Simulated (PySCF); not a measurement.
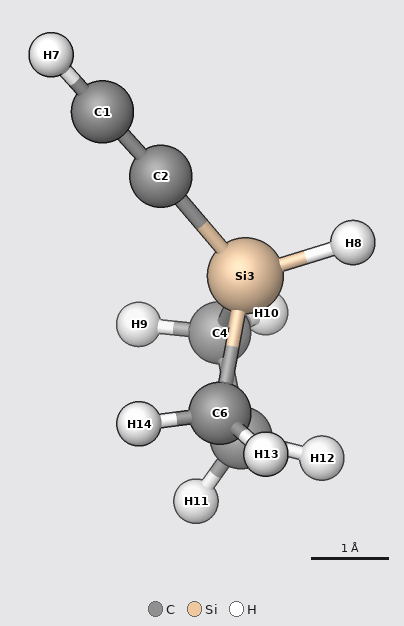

Figure 1. The input geometry of run 1 (ball-and-stick view, seen at an oblique angle; atoms are numbered from 1 in the order of the input).

# C5H8Si: one change and its effect

System: C5H8Si, SMILES C#C[SiH]1CCC1.
Method of run 1: GIAO PBE0/6-31G* NMR shielding, non-relativistic, gas phase (PySCF 2.14.0).

The geometry comes from this level: PBE0-D3(BJ)/def2-SVP. Text and figures count atoms from 1; the logs count them from 0 in places.

### The input, run 1
```
{"job": {"kind": "nmr", "xc": "PBE0", "basis": "6-31G*", "pop": true}, "charge": 0, "multiplicity": 1}
C      3.291955     0.743588     0.351036
C      2.196565     0.419330    -0.071056
Si     0.525386    -0.061185    -0.656452
C     -0.964139     1.015070    -0.206858
C     -1.706245    -0.312012     0.112179
C     -0.507700    -1.264990     0.374120
H      4.261160     1.028655     0.720735
H      0.616237    -0.410286    -2.105432
H     -0.757561     1.588613     0.711023
H     -1.437393     1.684064    -0.938695
H     -2.432491    -0.246691     0.939292
H     -2.265295    -0.649931    -0.775838
H     -0.636904    -2.316878     0.084263
H     -0.192241    -1.228252     1.429304
```

The first line tells a small driver script what to run in PySCF; the rest is the geometry in Å.

Command:
```bash
OMP_NUM_THREADS=1 python <driver script> task.json out
```

Hardware: 1 CPU thread, shared host.

### Output (run 1)
```
coarse grid: 12016 points
cycle   1  E = -484.3706092972  dE =  5.652e-01  |g| = 4.792e-01  |ddm| = 3.425e+00
cycle   2  E = -484.3517680815  dE =  1.884e-02  |g| = 5.442e-01  |ddm| = 1.031e+00
cycle   3  E = -484.4294095696  dE = -7.764e-02  |g| = 1.290e-01  |ddm| = 5.740e-01
cycle   4  E = -484.4333133927  dE = -3.904e-03  |g| = 4.785e-02  |ddm| = 1.308e-01
cycle   5  E = -484.4338755166  dE = -5.621e-04  |g| = 1.393e-02  |ddm| = 4.772e-02
cycle   6  E = -484.4339294506  dE = -5.393e-05  |g| = 1.674e-03  |ddm| = 1.590e-02
cycle   7  E = -484.4339303521  dE = -9.014e-07  |g| = 3.339e-04  |ddm| = 2.674e-03
final grid: 110944 points
cycle   8  E = -484.3758367618  dE = -1.987e-05  |g| = 7.095e-03  |ddm| = 1.863e-02
cycle   9  E = -484.3758314153  dE =  5.347e-06  |g| = 8.495e-03  |ddm| = 1.508e-02
cycle  10  E = -484.3758508244  dE = -1.941e-05  |g| = 8.466e-04  |ddm| = 8.317e-03
cycle  11  E = -484.3758510014  dE = -1.770e-07  |g| = 3.625e-04  |ddm| = 1.057e-03
cycle  12  E = -484.3758510301  dE = -2.862e-08  |g| = 1.346e-04  |ddm| = 3.423e-04
cycle  13  E = -484.3758510350  dE = -4.981e-09  |g| = 1.809e-05  |ddm| = 1.355e-04
cycle  14  E = -484.3758510351  dE = -9.572e-11  |g| = 2.949e-06  |ddm| = 2.673e-05
converged SCF energy = -484.3758510351

GIAO shielding tensors (ppm)
atom      isotropic    diamagn.    paramagn.     s11        s22        s33       span
  0 C      100.026     270.220    -170.194     29.886     30.956    239.236    209.349
  1 C      117.045     256.575    -139.530     29.231     30.861    291.043    261.812
  2 Si     436.319     883.448    -447.129    412.334    423.887    472.736     60.402
  3 C      180.173     251.490     -71.317    158.660    185.764    196.095     37.435
  4 C      172.072     247.153     -75.081    154.946    176.636    184.635     29.689
  5 C      180.132     251.496     -71.364    158.619    185.777    196.000     37.382
  6 H       29.468      29.002       0.466     25.023     25.356     38.024     13.001
  7 H       26.803      29.029      -2.226     23.695     25.614     31.101      7.407
  8 H       30.614      30.887      -0.273     28.056     28.490     35.297      7.242
  9 H       30.867      29.898       0.969     26.670     27.990     37.941     11.271
 10 H       29.761      29.477       0.284     24.987     27.472     36.824     11.838
 11 H       29.895      30.186      -0.291     26.328     28.306     35.050      8.722
 12 H       30.867      29.897       0.970     26.664     27.992     37.944     11.280
 13 H       30.614      30.899      -0.285     28.060     28.499     35.284      7.224
```

Run 2 used a changed input.

### The two runs side by side

```tsv
quantity	run 1	run 2
outcome	converged	converged
total energy (hartree)	−484.375851	−484.403199
HOMO (eV)	−7.49	−7.60
LUMO (eV)	0.01	−0.10
dipole moment (D)	0.60	0.53
shielding of C1 (ppm)	100.0	98.6
shielding of C2 (ppm)	117.0	114.7
shielding of Si3 (ppm)	436.3	452.4
shielding of C4 (ppm)	180.2	181.4
shielding of C5 (ppm)	172.1	173.5
shielding of C6 (ppm)	180.1	181.3
shielding of H10 (ppm)	30.9	30.1
SCF iterations	14	14
basis functions	104	128
wall time (shared host)	8.2 s	11 s
```

What was changed in the input?

The change (lines with − go, lines with + come):
```diff
-"basis": "6-31G*"
+"basis": "cc-pVDZ"
```

The total energy of run 2 is 17.2 kcal/mol lower, which measures the change of settings and not a stability. The HOMO goes from −7.49 to −7.60 eV. The LUMO goes from 0.01 to −0.10 eV. The dipole moment goes from 0.60 to 0.53 D. Of all shieldings, the largest change is that of Si3, by +16.1 ppm. The number of SCF iterations is the same. The basis functions go from 104 to 128.

### Output (run 2)
```
coarse grid: 12016 points
cycle   1  E = -484.3321627460  dE =  5.979e-01  |g| = 4.472e-01  |ddm| = 6.994e+00
cycle   2  E = -484.3117670871  dE =  2.040e-02  |g| = 5.244e-01  |ddm| = 1.781e+00
cycle   3  E = -484.3845684263  dE = -7.280e-02  |g| = 1.227e-01  |ddm| = 9.296e-01
cycle   4  E = -484.3880953357  dE = -3.527e-03  |g| = 4.671e-02  |ddm| = 2.055e-01
cycle   5  E = -484.3886247643  dE = -5.294e-04  |g| = 1.434e-02  |ddm| = 7.194e-02
cycle   6  E = -484.3886824654  dE = -5.770e-05  |g| = 1.656e-03  |ddm| = 2.729e-02
cycle   7  E = -484.3886833540  dE = -8.885e-07  |g| = 3.701e-04  |ddm| = 4.236e-03
final grid: 110944 points
cycle   8  E = -484.4031843098  dE = -1.847e-05  |g| = 7.238e-03  |ddm| = 5.397e-02
cycle   9  E = -484.4031775783  dE =  6.732e-06  |g| = 8.856e-03  |ddm| = 2.850e-02
cycle  10  E = -484.4031988772  dE = -2.130e-05  |g| = 7.690e-04  |ddm| = 1.555e-02
cycle  11  E = -484.4031990515  dE = -1.743e-07  |g| = 2.113e-04  |ddm| = 1.698e-03
cycle  12  E = -484.4031990575  dE = -6.023e-09  |g| = 1.447e-04  |ddm| = 3.942e-04
cycle  13  E = -484.4031990630  dE = -5.458e-09  |g| = 2.173e-05  |ddm| = 2.034e-04
cycle  14  E = -484.4031990631  dE = -1.395e-10  |g| = 3.284e-06  |ddm| = 4.773e-05
converged SCF energy = -484.4031990631

GIAO shielding tensors (ppm)
atom      isotropic    diamagn.    paramagn.     s11        s22        s33       span
  0 C       98.608     262.010    -163.401     28.070     28.159    239.595    211.525
  1 C      114.747     254.736    -139.989     25.945     26.344    291.954    266.009
  2 Si     452.408     886.026    -433.617    426.017    442.821    488.388     62.371
  3 C      181.395     247.444     -66.050    159.178    185.956    199.050     39.871
  4 C      173.492     244.783     -71.290    155.953    177.802    186.722     30.769
  5 C      181.346     247.439     -66.093    159.142    185.940    198.955     39.813
  6 H       28.901      32.446      -3.545     24.272     24.494     37.936     13.664
  7 H       26.303      29.075      -2.773     23.005     25.277     30.625      7.620
  8 H       29.888      30.714      -0.825     27.366     27.903     34.396      7.030
  9 H       30.127      29.581       0.546     26.086     27.243     37.052     10.966
 10 H       29.108      28.677       0.432     24.487     26.602     36.237     11.750
 11 H       29.342      29.488      -0.146     25.853     27.669     34.502      8.649
 12 H       30.127      29.582       0.545     26.082     27.246     37.054     10.972
 13 H       29.889      30.723      -0.834     27.371     27.913     34.383      7.012
```

Hardware used for the timed runs behind this: one thread of Arm Neoverse V2. The machines were shared with other jobs.
